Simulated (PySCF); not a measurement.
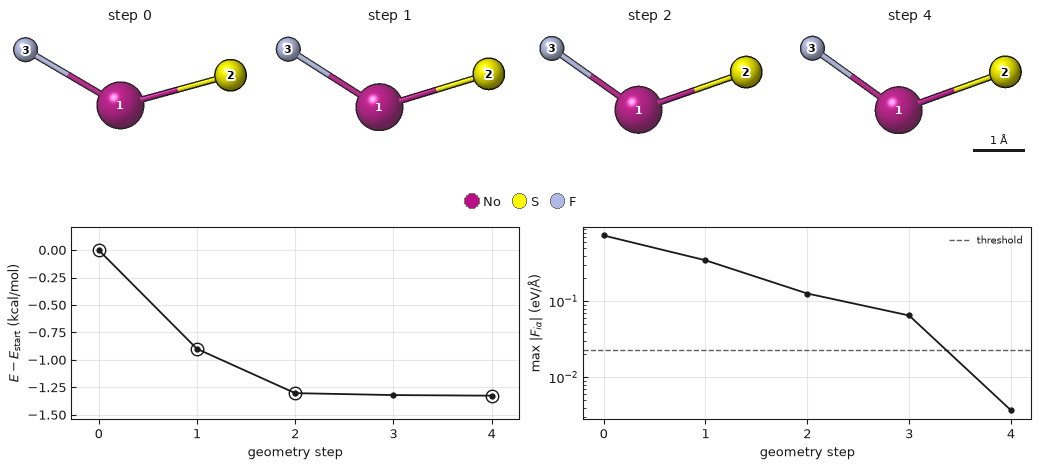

Frames of a relaxation of NoSF (charge −1), marked on the history of the run. The picture is a ball-and-stick view, seen at a tilt.

Level of theory: PySCF 2.14.0, RKS PBE0, No Stuttgart RSC 1997 with ECP60, S def2-SVP, F def2-SVP; non-relativistic Hamiltonian with scalar-relativistic core potentials; density fitting.

Input file:
```
mol = gto.M(atom='''
No    -0.10960     0.00000    -0.15917
S      2.14650     0.00000     0.85053
F     -2.11760     0.00000     0.73943''',
    basis={'No': 'Stuttgart RSC 1997', 'S': 'def2-SVP', 'F': 'def2-SVP'},
    ecp={'No': 'Stuttgart RSC 1997'},
    charge=-1, spin=0)
mf = dft.RKS(mol, xc='PBE0')
mf.grids.atom_grid = (50, 194)  # f atoms: at least (60, 302), unpruned
mf = mf.density_fit()  # No AutoAux, S def2-universal-JKFIT, F def2-universal-JKFIT
mf.conv_tol = 1e-08; mf.max_cycle = 55
mf.kernel(dm0)
# quasi-Newton relaxation in Cartesian coordinates to a largest gradient under 0.00045 Eh/bohr, steps kept in the point group
```

Command:
```bash
OMP_NUM_THREADS=2 python run.py
```

What happens along the run?

Answer. After 4 geometry steps the energy has fallen by 1.33 kcal/mol. The largest force component goes from 0.73 to 0.0037 eV/Å. F3 moves most after the best rigid fit: 0.15 Å. Largest moves by element: F 0.15 Å, S 0.12 Å, No 0.11 Å. Near-neighbour distances that change, for instance: No1–F3 2.200 → 2.121 Å. Among the angles between lasting bonds that change: S2–No1–F3 131.8° → 121.6°. The run took 27 s on 2 threads of Arm Neoverse V2 (shared host), peak memory 0.69 GiB. From step 0 to 1: F3 moves most (0.06 Å), energy −0.90 kcal/mol. From step 1 to 2: F3 moves most (0.08 Å), energy −0.40 kcal/mol. From step 2 to 4: S2 moves most (0.02 Å), energy −0.02 kcal/mol.

```csv
step,"E − E(0), kcal/mol","largest force component, eV/Å"
0,0.00,0.7348
1,-0.90,0.3468
2,-1.30,0.1267
3,-1.32,0.0651
4,-1.33,0.0037
```

Limits of the set-up: the basis has no diffuse functions, which an anion needs.
